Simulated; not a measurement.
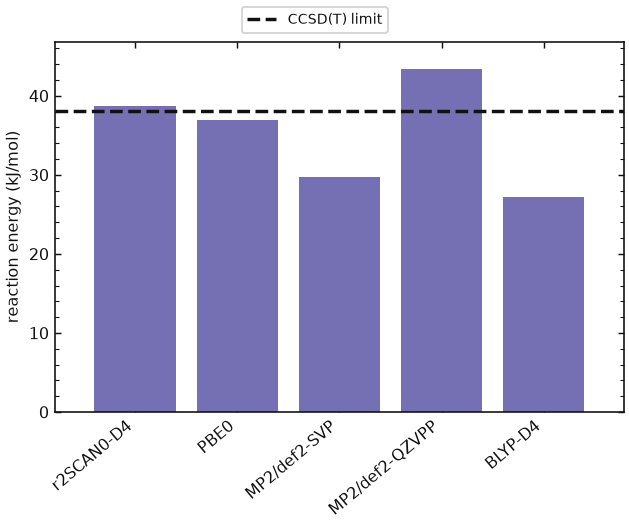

Electronic reaction energy of C₂H₅ClSn (C[CH2][Sn][Cl]) [singlet] + HF (F) → C₂H₅FSn (C[CH2][Sn][F]) [singlet] + HCl (Cl) (SMILES in brackets) at several levels (functionals in def2-TZVPP unless a basis is named), isolated molecules at PBE0-D4 triple-zeta geometries, minima by their frequencies, no zero-point or thermal terms. The line is frozen-core CCSD(T) at the basis limit (MP2 extrapolated from triple and quadruple zeta, plus CCSD(T) less MP2 in a smaller set). No dispersion term is added to PBE0. The distance of MP2/def2-SVP and MP2/def2-QZVPP to the limit includes basis error. Core potentials past Kr.

### What range do the values span, the line included?

From 27.2 kJ/mol (BLYP-D4) to 43.3 kJ/mol (MP2/def2-QZVPP).

### Which level comes closest to the line (CCSD(T) limit), and which misses most?

Closest r2SCAN0-D4 (38.8 kJ/mol), against 38.1 kJ/mol; farthest BLYP-D4 (27.2 kJ/mol).

Caveats: outer-core shells are correlated without core-valence functions, which makes the correlated values less sure; spin-orbit coupling is left out, and with Sn it can shift these values; one conformer of each flexible molecule.
